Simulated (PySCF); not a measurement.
**C5H13NO3Si: density, localisation and related maps**

```csv
atom,x (Å),y (Å),z (Å)
C,2.9915,0.8517,-0.8310
N,2.0861,-0.2573,-0.6420
Si,1.0968,-0.3651,0.7545
O,0.4005,-1.8320,0.7183
C,-0.9867,-2.0000,0.8007
C,-1.7115,-0.8009,1.3994
C,-1.3869,0.4638,0.6057
O,-1.7561,0.2349,-0.7189
C,-1.5194,1.3298,-1.5777
O,-0.0458,0.8093,0.7314
H,2.4927,1.7609,-0.5052
H,3.2542,0.9465,-1.8860
H,3.9130,0.7423,-0.2494
H,2.4878,-1.1249,-0.9652
H,1.7422,-0.1769,2.0546
H,-1.3737,-2.1783,-0.2083
H,-1.1674,-2.8899,1.4153
H,-1.3842,-0.6428,2.4271
H,-2.7853,-0.9787,1.3736
H,-1.9532,1.3283,1.0073
H,-2.0767,2.2124,-1.2420
H,-1.8684,1.0231,-2.5611
H,-0.4543,1.5706,-1.6179
```

Geometry: GFN2-xTB.

Theory: PBE0/pcSseg-1, SCF density, gas phase, non-relativistic in PySCF.

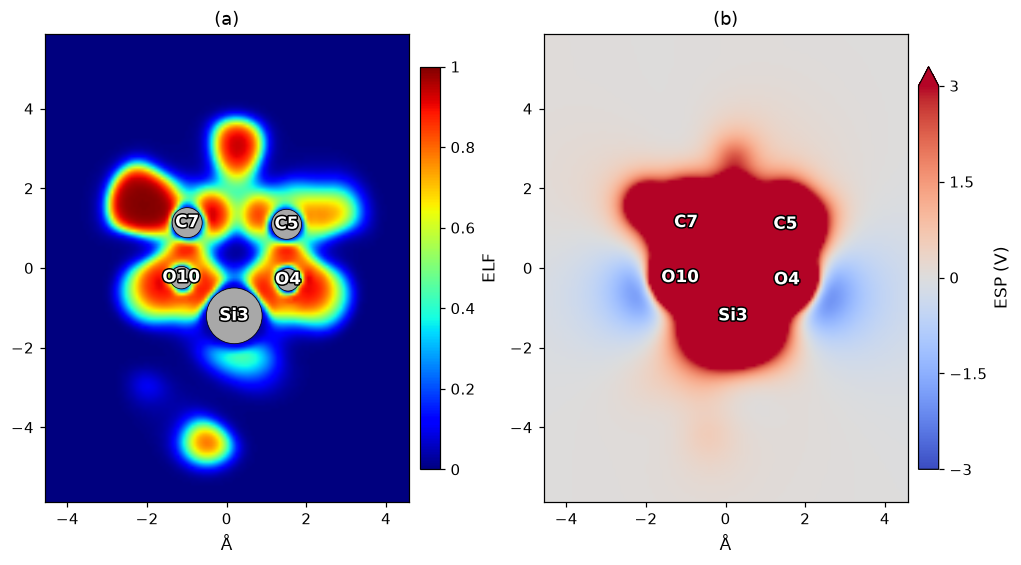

Figure 1. (a) electron localisation function; (b) molecular electrostatic potential on the plane of atoms O4, Si3 and O10. Grey discs cover the atomic cores in the ELF map.

> Read the bonding off the picture.

The section cuts through Si, O and C sites.
C–O (1.39 Å): the ELF peaks at about 0.85 between the atoms; a shared but strongly polarised pair.
Si–O (1.62 Å): the ELF peaks at about 0.85 between the atoms, as expected for a short, strongly polar bond.
The ELF also peaks beside O10 and O4, away from the bonds: lone-pair regions.
In this plane, outside the dense part of the molecule, the potential is most negative (−1.9 V) near O4.

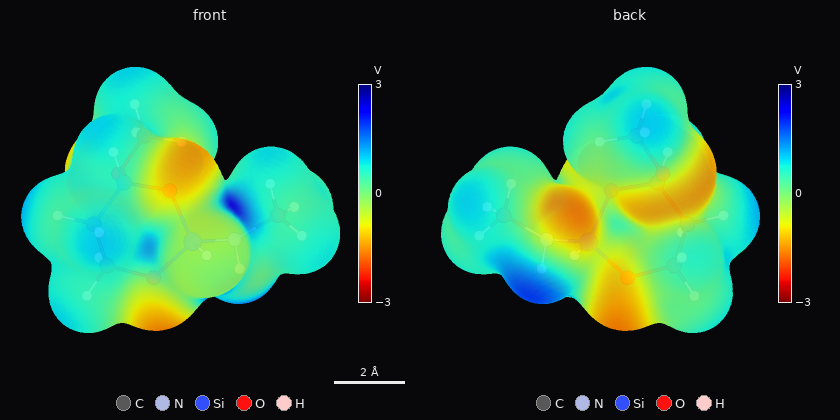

Figure 2. The electrostatic potential painted on the density surface at 0.004 e/bohr³, seen from the front and from behind; red is negative and blue positive.

> Describe the electrostatic potential map.

The most negative region (about −1.6 V) lies over N2 and O4, the most positive (about +1.9 V) over Si3 and H14.

> How polar is the molecule by this calculation?

Its dipole moment is 0.72 D.

Run time: the PBE0/pcSseg-1 NMR shielding run behind this (23 atoms in its input) took 3.1 min of wall time on one thread of Intel Xeon at 2.5 GHz, with a peak memory of 1.1 GiB. The host was shared with other jobs.
